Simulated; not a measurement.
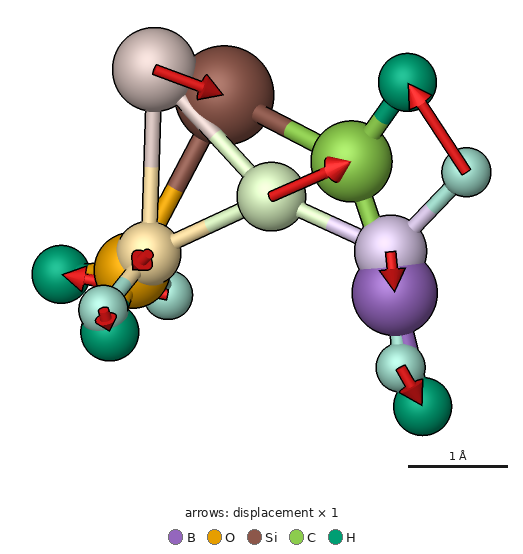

This is a relaxation of CH4BOSi (charge +1). The starting structure is drawn faded, the final one solid; red arrows show the displacements, at their true length. The two geometries are superimposed by the best rigid fit.

A ball-and-stick model, seen at a tilt.

It is one of the separated reactants of a reaction.

Computed with RKS PBE-D4/def2-SVP. Set-up: force threshold 0.03 eV/Å; at most 250 steps.

**What happened in the run?**

The largest moves after the best rigid fit, 1.10 Å, are those of H atoms. Largest moves by element: H 1.10 Å, C 1.04 Å, Si 0.77 Å, B 0.42 Å, O 0.33 Å. Near-neighbour distances that change, for instance: C–O 1.495 → 2.837 Å, C–H 2.180 → 1.109 Å, B–H 1.184 → 2.217 Å, O–Si 1.875 → 2.020 Å. New bonds form, among them: C–H (2.18 → 1.11 Å). Bonds break, among them: B–H (1.18 → 2.22 Å). Among the angles between lasting bonds that change: C–B–H 116.2° → 173.8°, O–Si–C 48.1° → 95.0°, B–C–Si 157.0° → 122.3°. Groups turn about C–Si by about 150°, O–Si by about 65°. Over 28 accepted moves (32 points after the start) the energy falls by 86.8 kcal/mol. The largest force component goes from 5.5 to 0.024 eV/Å. The line search rejected the trial steps at points 5, 18, 29, 31 of the run.

Run time: the run behind this (8 atoms in its input) took 35 s of wall time on 2 threads of Arm Neoverse V2. The command was `dft run in.yaml --threads 2 --pin off --events-out ev --progress --plain --max-ram 4352MiB`. The host was shared, so the time is rough. The program was a development build.
